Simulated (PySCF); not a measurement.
# Excited-state calculation of C₄H₅N

- system: C₄H₅N, SMILES C=CC1=NC1
- method: TDA wB97X-D/def2-SVPD, vertical, gas phase, core orbitals frozen in the response (PySCF 2.14.0)

The geometry comes from this level: GFN2-xTB. It belongs to a series of runs on one base structure; here: wB97X-D/def2-SVPD; 3 states, TDA; conv 1e-07.

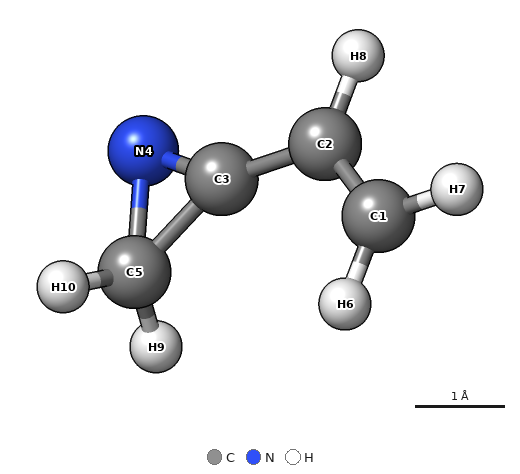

Fig. 1: The structure as given in the input (ball-and-stick view, seen at a tilt; atoms are numbered from 1 in the order of the input).

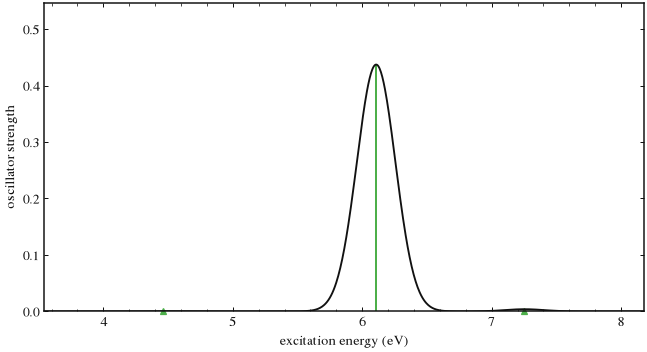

Fig. 2: Computed excitations as sticks (degenerate states added up, dark ones marked on the axis), with a Gaussian envelope of 0.35 eV full width at half maximum, scaled to the tallest. Of the 3 states the lowest lies at 4.46 eV (f = 0.000); the strongest line is at 6.11 eV, or 203 nm (f = 0.437).

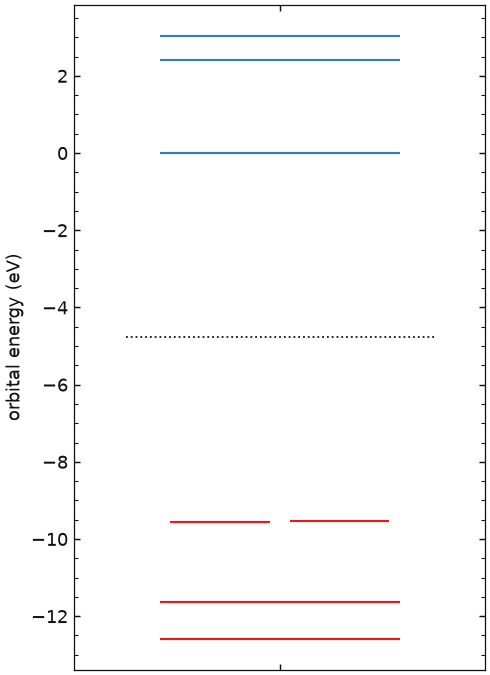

Fig. 3: Orbital energies near the frontier; the dotted line parts filled from empty levels, and levels within 0.02 eV of each other stand side by side. Highest filled −9.54 eV, lowest empty 0.00 eV, 9.54 eV apart.

The input and output of the run follow.

Input
```
{"job": {"kind": "uv", "xc": "wB97X-D", "basis": "def2-SVPD", "nstates": 3, "ntriplets": 0, "tda": true, "scf": {"conv": 1e-07}}, "charge": 0, "multiplicity": 1}
C      1.293782    -1.130677    -0.079980
C      1.063830     0.128081     0.288924
C     -0.223751     0.716011     0.184246
N     -0.935785     1.744014     0.360975
C     -1.614805     0.535266    -0.199640
H      0.506288    -1.752414    -0.474151
H      2.270453    -1.575879    -0.000296
H      1.847668     0.760372     0.685263
H     -1.902330     0.572609    -1.242361
H     -2.296466     0.007272     0.454490
```

The first line tells a small driver script what to run in PySCF; the rest is the geometry in Å.

Launch command:
```bash
OMP_NUM_THREADS=1 python <driver script> task.json out
```

Output
```
final grid: 82688 points
cycle   1  E = -209.8302377600  dE =  8.931e-01  |g| = 3.445e-01  |ddm| = 4.613e+00
cycle   2  E = -209.8199354363  dE =  1.030e-02  |g| = 4.645e-01  |ddm| = 1.416e+00
cycle   3  E = -209.8652319991  dE = -4.530e-02  |g| = 3.855e-02  |ddm| = 8.046e-01
cycle   4  E = -209.8656626632  dE = -4.307e-04  |g| = 1.693e-02  |ddm| = 1.085e-01
cycle   5  E = -209.8657433510  dE = -8.069e-05  |g| = 5.111e-03  |ddm| = 5.665e-02
cycle   6  E = -209.8657526348  dE = -9.284e-06  |g| = 1.679e-03  |ddm| = 1.849e-02
cycle   7  E = -209.8657536977  dE = -1.063e-06  |g| = 8.450e-04  |ddm| = 5.613e-03
cycle   8  E = -209.8657539964  dE = -2.987e-07  |g| = 2.468e-04  |ddm| = 3.008e-03
cycle   9  E = -209.8657540204  dE = -2.400e-08  |g| = 5.978e-05  |ddm| = 8.991e-04
converged SCF energy = -209.8657540204

Static polarisability (au): isotropic 54.604, principal 36.891 52.119 74.803

Singlet excitations
state   eV       nm        f      main configurations
  1   4.4638    277.8   0.00042   H-1->L 0.94
  2   6.1074    203.0   0.43720   H->L 0.86
  3   7.2531    170.9   0.00384   H-3->L 0.94
```

Results in brief

| quantity | value |
| --- | --- |
| outcome | converged |
| total energy | −209.865754 hartree |
| HOMO | −9.54 eV |
| LUMO | 0.00 eV |
| dipole moment | 3.18 D |
| mean polarisability | 54.60 a.u. |
| lowest excitation | 4.46 eV |
| hardware | 1 CPU thread, shared host |
| wall time | 6.8 s |
| peak memory | 0.6 GiB |

Remarks

Settings chosen away from the usual ones: wB97X-D/def2-SVPD; 3 states, TDA; conv 1e-07.

Hardware used: one thread of Arm Neoverse V2. The machine was shared with other jobs.
